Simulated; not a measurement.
# Na on the C site in C: how the atoms around it move

Na on the C site in C, a crystal with space group Fd3̄m: neutral, in a supercell of 128 atoms whose total spin moment was set to 1 μB. The atoms were relaxed with PBEsol.

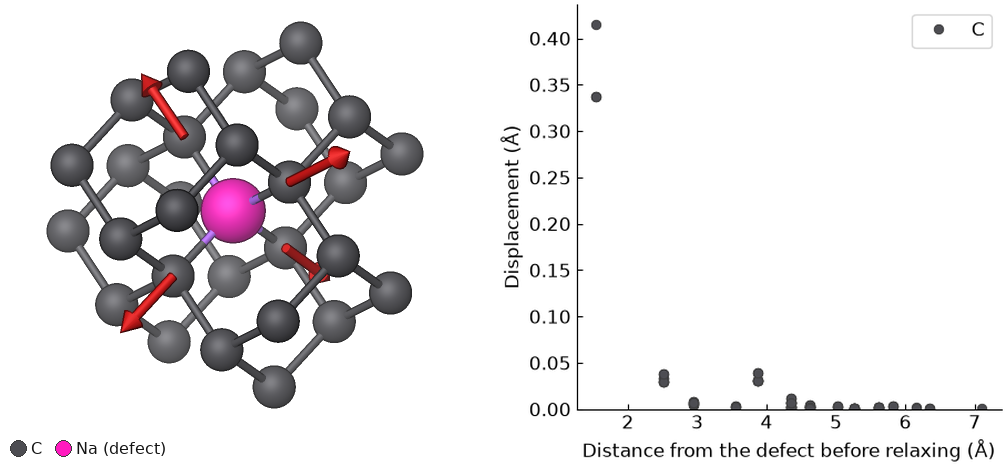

Left: the surroundings of the defect before relaxing, with arrows 4 times as long as the displacements. Right: how far each other atom moves.

The nearest neighbours of the Na atom are four C. Their distance from it grows from 1.54 to 1.90 Å on average. The largest displacement of another atom is 0.42 Å; beyond 5.0 Å, half the shortest distance between a defect and its periodic image, no atom moves by more than 0.01 Å.

The run (relaxation of atoms, PBEsol, spin-polarised, NaC127, 128 atoms, k-mesh 1×1×1, cutoff 420 eV) took 5.5 min on 4 threads of Arm Neoverse V2, shared host.
